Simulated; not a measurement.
## Run report: Li₂IrRuC₆N₆, geometry relaxation (part 1 of 2)

Li₂IrRuC₆N₆ (16 atoms in the cell), computed with DFT PBE, scalar-relativistic, plane waves, PAW, no spin polarisation.

The structure was made by a generator, so it may or may not be a known phase.

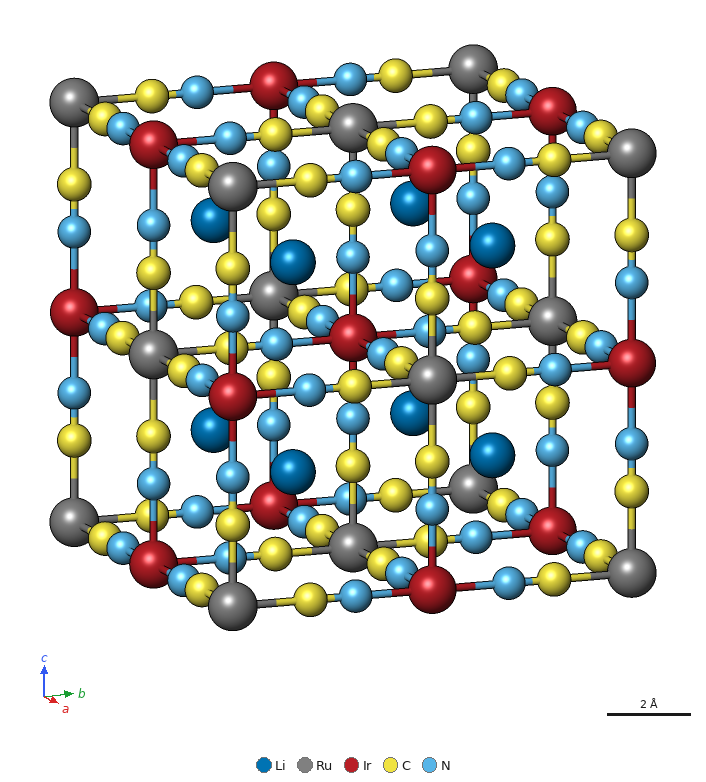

Fig. 1: The input geometry (ball-and-stick view of the cell 4 times as large as that of the calculation, set on its symmetry axes, seen slightly off an axis). An atom can appear more than once, as a periodic image.

The input
```yaml
crystal:
  lattice:
    - [0.0, 5.1743256926, 5.1743256926]
    - [5.1743256926, 0.0, 5.1743256926]
    - [5.1743256926, 5.1743256926, 0.0]
  atoms:
    - { symbol: Li, position: [0.25, 0.25, 0.25] }
    - { symbol: Li, position: [0.75, 0.75, 0.75] }
    - { symbol: Ru, position: [0.0, 0.0, 0.0] }
    - { symbol: Ir, position: [0.5, 0.5, 0.5] }
    - { symbol: C, position: [0.8054164438, 0.1945835562, 0.1945835562] }
    - { symbol: C, position: [0.1945835562, 0.8054164438, 0.1945835562] }
    - { symbol: C, position: [0.1945835562, 0.1945835562, 0.8054164438] }
    - { symbol: C, position: [0.1945835562, 0.8054164438, 0.8054164438] }
    - { symbol: C, position: [0.8054164438, 0.1945835562, 0.8054164438] }
    - { symbol: C, position: [0.8054164438, 0.8054164438, 0.1945835562] }
    - { symbol: "N", position: [0.6920318782, 0.3079681218, 0.3079681218] }
    - { symbol: "N", position: [0.3079681218, 0.6920318782, 0.3079681218] }
    - { symbol: "N", position: [0.3079681218, 0.3079681218, 0.6920318782] }
    - { symbol: "N", position: [0.3079681218, 0.6920318782, 0.6920318782] }
    - { symbol: "N", position: [0.6920318782, 0.3079681218, 0.6920318782] }
    - { symbol: "N", position: [0.6920318782, 0.6920318782, 0.3079681218] }
basis:
  ecutwfc: 420
kpoints:
  mp_grid: { grid: [6, 6, 6] }
hamiltonian:
  xc: pbe
scf:
  occupations: { method: gaussian, width: 0.1 }
output:
  forces: true
  stress: true
  eigenvalues: true
  write_density: true
  write_potential: true
  elf: true
  volumetric_format: npy
relax:
  adjacent_minimum: "off"
  f_tol: 0.01
  max_steps: 80
  cell: { stress_tol: 0.05 }
```

Run on 1 thread of AMD EPYC (Zen 5), 16 GiB of memory available, shared host.

Launched with:
```bash
dft run input.yaml --threads 1 --pin off --max-ram 2560MiB --backend cpu --events-out ev --progress --plain --runs-dir out
```

What the program printed
```
Engine: dft, x86_64-unknown-linux-gnu
Pseudopotentials: kind: paw
Pseudopotential: Li, paw, valence charge 3, recommended cutoff 420 eV (normal), Li.paw
Pseudopotential: Ru, paw, valence charge 16, recommended cutoff 420 eV (normal), Ru.paw
Pseudopotential: Ir, paw, valence charge 17, recommended cutoff 420 eV (normal), Ir.paw
Pseudopotential: C, paw, valence charge 4, recommended cutoff 420 eV (normal), C.paw
Pseudopotential: N, paw, valence charge 5, recommended cutoff 420 eV (normal), N.paw
Functional definition: PBE
  parameter kappa = 0.804
  parameter beta = 0.06672455060314922
  exchange = pbe_x(kappa = kappa, mu = beta*pi^2/3)
  correlation = pbe_c(beta = beta)
Crystal: 16 atoms, lattice volume = 277.071 Å³
Basis set: ecut = 420 eV, 5521 PW (Γ), exchange–correlation on 100×100×100 points (8 copies of the dense FFT grid, shifted against one another)
Bands: 63, of which v1, the nominal top of the filled ones, is band 47 counted from 1 (46 counted from 0)
Symmetry: 48 space group operations
Space group: Fm-3m (ITA 225), of the structure as read, at distance tolerance 6.5e-5 Å
k-points: 16 of 216
Non-local potential: Li, projectors of the file, l = 0: 3, l = 1: 2, l = 2: 1
Non-local potential: Ru, projectors of the file, l = 0: 3, l = 1: 2, l = 2: 2, l = 3: 1
Non-local potential: Ir, projectors of the file, l = 0: 3, l = 1: 2, l = 2: 2, l = 3: 1
Non-local potential: C, projectors of the file, l = 0: 2, l = 1: 2, l = 2: 1
Non-local potential: N, projectors of the file, l = 0: 2, l = 1: 2, l = 2: 1
PAW form: soft (Blöchl's): semilocal exchange-correlation on the pseudo side does not see the compensation charge
PAW one-centre angular grid: Li, 110 points (default); XC on 64 Gauss nodes
PAW one-centre angular grid: Ru, 590 points (default); XC on 64 Gauss nodes
PAW one-centre angular grid: Ir, 590 points (default); XC on 64 Gauss nodes
PAW one-centre angular grid: C, 110 points (default); XC on 64 Gauss nodes
PAW one-centre angular grid: N, 110 points (default); XC on 64 Gauss nodes
Initial density: superposition of atomic densities (neutral atoms: chi_scale 0, normalization atom), corrected by the library's trained network
Initial wavefunctions: pseudopotential atomic-orbital guess
Functional: x = pbe(κ = 0.804, μ = 0.2195149727645171), c = pbe(β = 0.06672455060314922)
SCF iter   1: F=—  HF=-22029.049557 eV  |F-HF|=—  |Δ(HF+E_count)|=         —  Δρ=6.97e-3  dr2=3.92e-1  ethr=1.77e-3  ⟨swp⟩=6.7  Hψ=4085  notcnv=0
preconditioner: auto → LDOS  [insulator: Δε(μ)=0.117 eV  Ē_g=11.142 eV  σ=0.100 eV  W_gap=0.59  n_scr=58 (ndim 8)  ℏωp=19.1 eV  f_vac=0.302  D(μ)=2.94/eV (n_scr^D=14)  ε∞_Penn≈3.9  β→1.0]
SCF iter   2: F=—  HF=-22029.060266 eV  |F-HF|=—  |Δ(HF+E_count)|=   1.07e-2  Δρ=1.16e-2  dr2=6.38e-1  ethr=4.22e-4  ⟨swp⟩=2.2  Hψ=1981  notcnv=0  defer=146
SCF iter   3: F=—  HF=-22029.004568 eV  |F-HF|=—  |Δ(HF+E_count)|=   5.57e-2  Δρ=6.91e-3  dr2=2.70e-1  ethr=4.22e-4  ⟨swp⟩=2.3  Hψ=1784  notcnv=0  defer=143
SCF iter   4: F=—  HF=-22028.975700 eV  |F-HF|=—  |Δ(HF+E_count)|=   2.89e-2  Δρ=2.72e-3  dr2=4.22e-2  ethr=2.90e-4  ⟨swp⟩=2.0  Hψ=1243  notcnv=0  defer=123
SCF iter   5: F=—  HF=-22028.978389 eV  |F-HF|=—  |Δ(HF+E_count)|=   2.69e-3  Δρ=2.42e-3  dr2=4.27e-2  ethr=4.54e-5  ⟨swp⟩=2.0  Hψ=1418  notcnv=0  defer=123
SCF iter   6: F=—  HF=-22028.972271 eV  |F-HF|=—  |Δ(HF+E_count)|=   6.12e-3  Δρ=4.48e-4  dr2=9.50e-4  ethr=4.54e-5  ⟨swp⟩=2.0  Hψ=1070  notcnv=0  defer=123
SCF iter   7: F=—  HF=-22028.973466 eV  |F-HF|=—  |Δ(HF+E_count)|=   1.20e-3  Δρ=3.59e-4  dr2=3.75e-4  ethr=1.02e-6  ⟨swp⟩=2.0  Hψ=1536  notcnv=0  defer=123
SCF iter   8: F=—  HF=-22028.973435 eV  |F-HF|=—  |Δ(HF+E_count)|=   3.11e-5  Δρ=9.32e-5  dr2=2.17e-5  ethr=4.03e-7  ⟨swp⟩=2.0  Hψ=1386  notcnv=0  defer=123
SCF iter   9: F=—  HF=-22028.973248 eV  |F-HF|=—  |Δ(HF+E_count)|=   1.88e-4  Δρ=2.60e-5  dr2=1.92e-6  ethr=2.33e-8  ⟨swp⟩=2.2  Hψ=1562  notcnv=0  defer=123
SCF iter  10: F=—  HF=-22028.973251 eV  |F-HF|=—  |Δ(HF+E_count)|=   3.13e-6  Δρ=7.68e-6  dr2=1.82e-7  ethr=2.06e-9  ⟨swp⟩=2.0  Hψ=1388  notcnv=0  defer=123
SCF iter  11: F=-22028.973251 eV  HF=-22028.973251 eV  |F-HF|=1.60e-8  |Δ(HF+E_count)|=   7.33e-7  Δρ=2.16e-6  dr2=2.27e-8  ethr=1.08e-10  ⟨swp⟩=14.9  Hψ=7287  notcnv=0
SCF 1 converged in 11 iterations: F = -22028.973251 eV  dr2 = 2.27e-8
  greatest PAW one-centre occupation: 1.000 electrons in one spin orbital (limit 2), on the Ir atom at site 3 (counted from 0), in its partial waves of l = 0
relax step   1: F+E_penalty+E_count = -22028.97325142 eV  Δ(F+E_penalty+E_count) = +0.000e0 eV  max|allowed force component| = 7.718e-3 eV/Å  Δτ_max = 0.0000 Å  P = +0.227 GPa  Ω = 277.071 Å³  (11 SCF iters, dr2 threshold 1.00e-7 eV, accepted)
Crystal: 16 atoms, lattice volume = 277.649 Å³
Initial density: handed on by an earlier stage of this run
Initial wavefunctions: those handed on with the density
iter 1 solved again at ethr=2.94e-7 eV; its pass at ethr=3.10e-3 eV (dr2=2.73e-4 eV) is discarded
SCF iter   1: F=—  HF=-22028.972829 eV  |F-HF|=—  |Δ(HF+E_count)|=         —  Δρ=2.61e-4  dr2=2.28e-4  ethr=2.94e-7  ⟨swp⟩=2.2  Hψ=4137  notcnv=0
preconditioner: auto → LDOS  [insulator: Δε(μ)=0.121 eV  Ē_g=11.248 eV  σ=0.100 eV  W_gap=0.60  n_scr=58 (ndim 8)  ℏωp=19.0 eV  f_vac=0.257  D(μ)=3.02/eV (n_scr^D=14)  ε∞_Penn≈3.9  β→1.0]
SCF iter   2: F=—  HF=-22028.972918 eV  |F-HF|=—  |Δ(HF+E_count)|=   8.81e-5  Δρ=3.65e-4  dr2=7.99e-4  ethr=2.45e-7  ⟨swp⟩=2.1  Hψ=1594  notcnv=0  recentre
SCF iter   3: F=—  HF=-22028.972779 eV  |F-HF|=—  |Δ(HF+E_count)|=   1.39e-4  Δρ=1.31e-4  dr2=9.03e-5  ethr=2.45e-7  ⟨swp⟩=2.1  Hψ=1594  notcnv=0
SCF iter   4: F=—  HF=-22028.972555 eV  |F-HF|=—  |Δ(HF+E_count)|=   2.23e-4  Δρ=2.30e-5  dr2=2.37e-6  ethr=9.71e-8  ⟨swp⟩=2.1  Hψ=1478  notcnv=0
SCF iter   5: F=—  HF=-22028.972555 eV  |F-HF|=—  |Δ(HF+E_count)|=   1.29e-7  Δρ=2.30e-5  dr2=2.83e-6  ethr=2.55e-9  ⟨swp⟩=2.0  Hψ=1695  notcnv=0
SCF iter   6: F=-22028.972555 eV  HF=-22028.972555 eV  |F-HF|=1.65e-8  |Δ(HF+E_count)|=   3.70e-7  Δρ=3.38e-6  dr2=7.50e-8  ethr=1.38e-10  ⟨swp⟩=8.2  Hψ=6815  notcnv=0
SCF 2 converged in 6 iterations: F = -22028.972555 eV  dr2 = 7.50e-8
relax step   2: F+E_penalty+E_count = -22028.97255492 eV  Δ(F+E_penalty+E_count) = +6.965e-4 eV  max|allowed force component| = 5.927e-3 eV/Å  Δτ_max = 0.0005 Å  P = +0.022 GPa  Ω = 277.649 Å³  energy of the carried Pulay correction = -1.166e-3 eV  (6 SCF iters, dr2 threshold 1.29e-7 eV, accepted)
Initial wavefunctions: pseudopotential atomic-orbital guess (no wavefunctions were taken with the density)
iter 1 solved again at ethr=7.22e-8 eV; its pass at ethr=3.10e-3 eV (dr2=6.71e-5 eV) is discarded
SCF iter   1: F=—  HF=-22028.974087 eV  |F-HF|=—  |Δ(HF+E_count)|=         —  Δρ=1.10e-5  dr2=1.07e-7  ethr=7.22e-8  ⟨swp⟩=3.7  Hψ=6960  notcnv=0
preconditioner: auto → LDOS  [insulator: Δε(μ)=0.121 eV  Ē_g=11.250 eV  σ=0.100 eV  W_gap=0.60  n_scr=58 (ndim 8)  ℏωp=19.0 eV  f_vac=0.257  D(μ)=3.02/eV (n_scr^D=14)  ε∞_Penn≈3.9  β→1.0]
SCF iter   2: F=—  HF=-22028.973884 eV  |F-HF|=—  |Δ(HF+E_count)|=   2.03e-4  Δρ=3.81e-6  dr2=9.35e-8  ethr=1.15e-10  ⟨swp⟩=2.9  Hψ=1987  notcnv=0
SCF iter   3: F=—  HF=-22028.973884 eV  |F-HF|=—  |Δ(HF+E_count)|=   2.10e-8  Δρ=6.16e-6  dr2=2.62e-7  ethr=1.00e-10  ⟨swp⟩=2.0  Hψ=1593  notcnv=0  recentre
SCF iter   4: F=—  HF=-22028.973884 eV  |F-HF|=—  |Δ(HF+E_count)|=   3.30e-8  Δρ=1.47e-6  dr2=1.47e-8  ethr=1.00e-10  ⟨swp⟩=2.0  Hψ=1493  notcnv=0
SCF iter   5: F=—  HF=-22028.973884 eV  |F-HF|=—  |Δ(HF+E_count)|=  9.35e-10  Δρ=1.78e-6  dr2=1.40e-8  ethr=1.58e-11  ⟨swp⟩=2.0  Hψ=1641  notcnv=0
SCF iter   6: F=—  HF=-22028.973884 eV  |F-HF|=—  |Δ(HF+E_count)|=   1.83e-9  Δρ=5.07e-7  dr2=9.10e-10  ethr=1.50e-11  ⟨swp⟩=2.0  Hψ=1357  notcnv=0
SCF iter   7: F=—  HF=-22028.973884 eV  |F-HF|=—  |Δ(HF+E_count)|=  2.29e-10  Δρ=2.71e-7  dr2=2.64e-10  ethr=1.00e-12  ⟨swp⟩=2.0  Hψ=1495  notcnv=0
SCF iter   8: F=-22028.973884 eV  HF=-22028.973884 eV  |F-HF|=1.82e-11  |Δ(HF+E_count)|=  7.28e-12  Δρ=6.30e-8  dr2=9.55e-12  ethr=1.00e-12  ⟨swp⟩=6.4  Hψ=4492  notcnv=0
SCF 3 converged in 8 iterations: F = -22028.973884 eV  dr2 = 9.55e-12
relax step   3: F+E_penalty+E_count = -22028.97388419 eV  Δ(F+E_penalty+E_count) = -1.329e-3 eV  max|allowed force component| = 6.092e-3 eV/Å  Δτ_max = 0.0000 Å  P = +0.028 GPa  Ω = 277.649 Å³  stress off target by 2.82e-2 GPa  SCF on the basis re-selected at this cell (its energy is not comparable with the rows above)  (8 SCF iters)
```

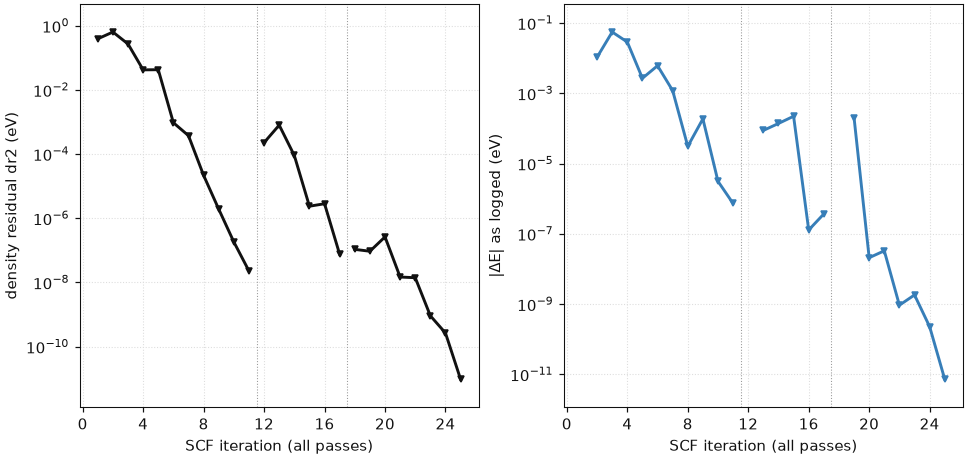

Fig. 2: Convergence of the self-consistent field: density residual dr2 and size of the energy change against the SCF iteration. The dotted lines part the SCF passes of the relaxation: geometry steps, rejected trials and re-solves on a re-selected basis. The passes take 11, 6 and 8 iterations.

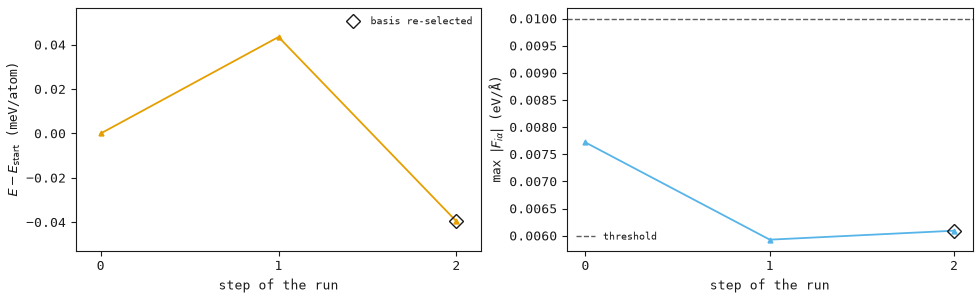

Fig. 3: Progress of the relaxation, step by step (the first geometry is step 0 here and step 1 in the log). The atoms keep their places relative to the cell (all moves are under 0.005 Å). Cell: a = b = c 10.349 → 10.356 Å (+0.1 %). Volume +0.2 %. The space group stays Fm-3m (No. 225). The energy rises by next to nothing (0.0 meV per atom) in 1 geometry step. The largest force component goes from 0.0077 to 0.0061 eV/Å. The pressure goes from 0.23 to 0.03 GPa. A last SCF at the same geometry on a re-selected plane-wave basis shifts the energy by −0.1 meV per atom.

```
basis re-selected at this cell: Δ(F+E_penalty+E_count) = -1.329e-3 eV, ΔP = +0.006 GPa vs the last step (what re-selecting the basis moved, of the pressure what is left beyond the Pulay correction that the steps carried, after the strain that the cell walked since its last selection, with what the two solves' SCF thresholds leave and, on support functions, any second-order correction that the steps lacked; it is no measure of the basis error at this ecutwfc). This SCF's stress stands 2.82e-2 GPa from its target on what of the cell is left free (relax.cell.stress_tol is 5.00e-2 GPa) and its largest allowed force component is 6.09e-3 eV/Å (relax.f_tol is 1.00e-2 eV/Å): within both
SCF converged after 8 iterations
Free energy (F): -22028.973884 eV
Harris-Foulkes:  -22028.973884 eV  (|F-HF|=1.82e-11)
Internal energy: -22028.958765 eV  (E = F + TS)
E sigma→0 (E₀):  -22028.966325 eV
Entropy (-TS):   -0.015119 eV (-0.945 meV/atom)
Fermi energy:    5.870016 eV
--- Per-component energies (eV) ---
  E_band       = -1296.891804
  E_kinetic    = 2464.065460
  E_local      = -10830.356266  (includes V_loc(G=0)·N_el)
  E_nonlocal   = 795.155459
  E_hartree    = 4129.497164
  E_xc         = -1107.949829
  E_vxc        = -1353.362951  (∫ρ·V_xc dr)
  E_paw        = -14084.354318  (= ΣΔE_a)
  E_vpaw       = -631.388345  (= ΣTr[D̂ρ^β])
  E_aug_tail   = 0.000607  (compensation charges beyond the density's cutoff)
  E_ewald      = -3395.017043
  E_smearing   = -0.015119  (= −TS)
  E_closure    = -0.000000  (closes the sum)
  Σ components = -22028.973884   (vs F -22028.973884, Δ=0.00e0)
```

Cost: the PBE cell relaxation behind this (16 atoms in its input) took 24 s on one thread of AMD EPYC 9R45 (Zen 5). The machine was shared with other jobs. The program was a development build.
